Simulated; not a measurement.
# Run report: SCl2O2 (charge +1), single-point calculation

- system: SCl2O2, charge +1, multiplicity 2
- method: B3LYP/6-31G*, UKS

The geometry is that of the parent species in another charge or spin state. The geometry comes from this level: PBE0-D4/def2-TZVP.

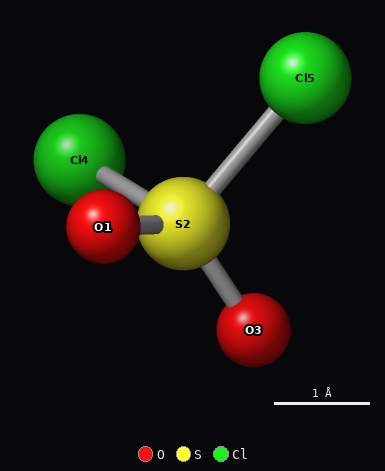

The structure (ball-and-stick view, seen at a tilt; atoms are numbered from 1 in the order of the input).

**Input file**
```yaml
crystal:
  periodic: [false, false, false]
  atoms:
    - symbol: O
      position_ang: [0.866100, 0.300300, -1.246600]
    - symbol: S
      position_ang: [-0.068500, 0.126800, -0.197800]
    - symbol: O
      position_ang: [-1.381700, 0.653700, -0.241000]
    - symbol: Cl
      position_ang: [-0.209600, -1.845200, 0.179900]
    - symbol: Cl
      position_ang: [0.793700, 0.764400, 1.505600]
basis:
  gaussian:
    orbitals: 6-31G_st_-spherical.json
hamiltonian:
  xc: {name: B3LYP}
output: {orbitals: {seedname: orbitals}}
magnetization:
  spin_polarized: true
  initial_magnetization: 1
total_charge: 1
accuracy: high
```

Run on 1 thread of Intel Xeon @ 2.50GHz (Skylake/Cascade Lake), 16 GiB of memory available, shared host.

Launched with:
```bash
dft run run.yaml --threads 1 --pin off --max-ram 3480MiB --events-out events.jsonl --progress --plain --runs-dir runs
```

**Log**
```
Functional definition: B3LYP
  name "B3LYP"
  parameter a0 = 0.2
  parameter ax = 0.72
  parameter ac = 0.81
  exchange = (1 - a0 - ax)*slater_x + ax*b88_x + a0*exact_x
  correlation = (1 - ac)*vwn_rpa_c + ac*lyp_c
1711 factors; integrals over basis functions are off by at most 3.5e-9 eV
mean field evaluation 1: about -39943.7228 eV, gradient 6.4e1 eV
mean field evaluation 2: about -39838.4428 eV, gradient 1.6e2 eV
mean field evaluation 4: about -39954.9710 eV, gradient 2.6e1 eV
mean field evaluation 8: about -39958.9569 eV, gradient 7.0e-1 eV
mean field evaluation 16: about -39959.2492 eV, gradient 3.5e-2 eV
mean field evaluation 32: about -39959.4586 eV, gradient 6.0e-2 eV
mean field evaluation 64: about -39959.2481 eV, gradient 9.2e-2 eV
mean field -39959.45871811 eV, -1468.4830223965 hartree, gradient 2.9e-8 eV, S^2 0.758544; 8 other end points of the search recorded, 0 dependent functions left out
reference -39959.45875127 eV, -1468.4830236151 hartree; 33, 32 occupied and 49, 50 virtual orbitals, 1711 factors
Total energy: -39959.45875127 eV, -1468.4830236151 hartree
```

**Results in brief**

```csv
quantity,value
outcome,converged
total energy,−1468.483024 hartree
basis functions,82
⟨S²⟩,0.759
SCF solution under orbital rotations,stable
HOMO (either spin),−15.74 eV
LUMO (either spin),−14.48 eV
wall time,46 s
peak memory,0.45 GiB
```
